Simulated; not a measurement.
# Nb on the B site in BN: how the atoms around it move

Nb on the B site in BN, a crystal with space group F4̄3m: neutral, in a supercell of 128 atoms. The atoms were relaxed with r²SCAN.

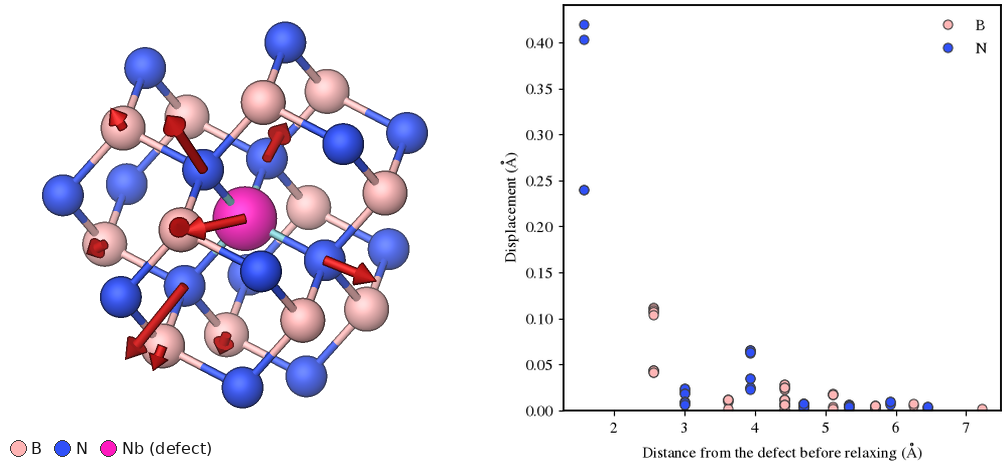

Left: the surroundings of the defect before relaxing, with arrows 4 times as long as the displacements. Right: how far each other atom moves.

The nearest neighbours of the Nb atom are four N. Their distance from it grows from 1.56 to 1.90 Å on average. They don't all do so alike: afterwards they lie between 1.83 and 1.98 Å away. Nb itself leaves the site's centre by 0.28 Å. The largest displacement of another atom is 0.42 Å; beyond 5.1 Å, half the shortest distance between a defect and its periodic image, no atom moves by more than 0.01 Å.

Measured cost: 8.7 min on 4 threads of Arm Neoverse V1, shared host (relaxation of atoms, r2SCAN, NbB63N64, 128 atoms, k-mesh 1×1×1, cutoff 500 eV).
